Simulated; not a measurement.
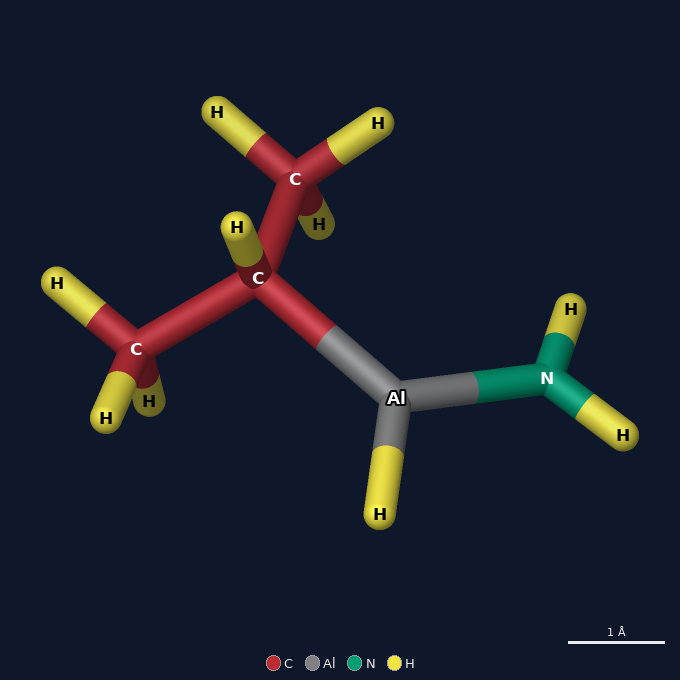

The picture shows the input geometry.

The calculation was set up as follows.

```yaml
crystal:
  periodic: [false, false, false]
  atoms:
    - {symbol: C, position_ang: [-0.969422, -0.722597, 0.934379]}
    - {symbol: C, position_ang: [0.303327, 0.081682, 0.679874]}
    - {symbol: C, position_ang: [1.541532, -0.817008, 0.716175]}
    - {symbol: Al, position_ang: [0.234976, 1.143824, -0.975917]}
    - {symbol: N, position_ang: [-1.241235, 1.148635, -1.953537]}
    - {symbol: H, position_ang: [-1.139713, -1.463597, 0.146209]}
    - {symbol: H, position_ang: [-0.914125, -1.273840, 1.881368]}
    - {symbol: H, position_ang: [-1.858729, -0.087358, 0.980414]}
    - {symbol: H, position_ang: [0.408700, 0.813358, 1.495461]}
    - {symbol: H, position_ang: [1.502876, -1.586850, -0.062266]}
    - {symbol: H, position_ang: [2.468234, -0.254287, 0.569920]}
    - {symbol: H, position_ang: [1.626558, -1.342650, 1.675221]}
    - {symbol: H, position_ang: [1.456800, 2.009644, -1.509493]}
    - {symbol: H, position_ang: [-1.358254, 1.659288, -2.813706]}
    - {symbol: H, position_ang: [-2.083226, 0.641057, -1.734504]}
basis:
  gaussian: {orbitals: def2-SVP}
hamiltonian: {xc: {name: BLYP}, dispersion: d4}
md: {timestep: 0.5 fs, n_steps: 30, ensemble: nve, temperature: 300, initial_velocities: maxwell_boltzmann, seed: 838}
```

Command:

```sh
dft run in.yaml --threads 2 --pin off --events-out ev --progress --plain --max-ram 32768MiB --backend cpu
```

What the program printed (its end):

```
mean field -11353.19522567 eV, -417.2222290713 hartree, gradient 2.8e-5 eV, S^2 0.000000; 1 other end points of the search recorded, 0 dependent functions left out
the calculation of the forces begins
reference -11353.19559644 eV, -417.2222426966 hartree; 24, 24 occupied and 100, 100 virtual orbitals, 1419 factors
md step    30: t =    15.00 fs  T =   153.7 K  F+E_penalty+E_count = -11353.80336326 eV  E_kin = 0.258208 eV  conserved = -11353.54515483 eV  (31 SCF iters, 3 dispersion substeps)
Total energy: -11353.80373403 eV, -417.2445913410 hartree
Atom 0 at    -1.042052    -0.785921     0.967427 Å, force     0.389950    -0.006006    -1.630399 eV/Å
Atom 1 at     0.270341     0.065010     0.706518 Å, force     0.308483     0.579023     0.649165 eV/Å
Atom 2 at     1.608083    -0.783956     0.753040 Å, force    -0.267170     0.083013     0.794958 eV/Å
Atom 3 at     0.267895     1.123448    -1.030088 Å, force    -0.223414    -0.470494     0.622514 eV/Å
Atom 4 at    -1.263323     1.212485    -1.927178 Å, force    -2.028104     0.070339    -0.818754 eV/Å
Atom 5 at    -1.199512    -1.518790     0.098877 Å, force     0.160875     0.535294     0.742439 eV/Å
Atom 6 at    -0.981745    -1.400814     1.874704 Å, force     0.042747    -0.099447     0.438306 eV/Å
Atom 7 at    -1.980384    -0.173401     0.993270 Å, force     0.429682    -0.037269     0.133928 eV/Å
Atom 8 at     0.360441     0.870939     1.548359 Å, force    -0.148668    -0.934942    -0.910976 eV/Å
Atom 9 at     1.618726    -1.574604    -0.043306 Å, force     0.000279     0.044723     0.509381 eV/Å
Atom 10 at     2.507446    -0.156095     0.589838 Å, force    -0.062733     0.228480    -0.301318 eV/Å
Atom 11 at     1.835711    -1.208213     1.792744 Å, force    -0.520590    -0.128784    -0.904557 eV/Å
Atom 12 at     1.487324     1.840634    -1.757044 Å, force     0.088893     0.055339     0.127839 eV/Å
Atom 13 at    -1.423305     1.878119    -2.706352 Å, force     0.457702    -0.195110     0.162145 eV/Å
Atom 14 at    -2.224307     0.774528    -1.829254 Å, force     1.372067     0.275842     0.385328 eV/Å
Dipole moment:    -0.249260     0.041823    -0.059345 e Å
```

Self-consistency was reached.

Run time: the run behind this (15 atoms in its input) took 86 s of wall time on 2 threads of AMD EPYC 7R13. The host was shared, and the program was a development build.
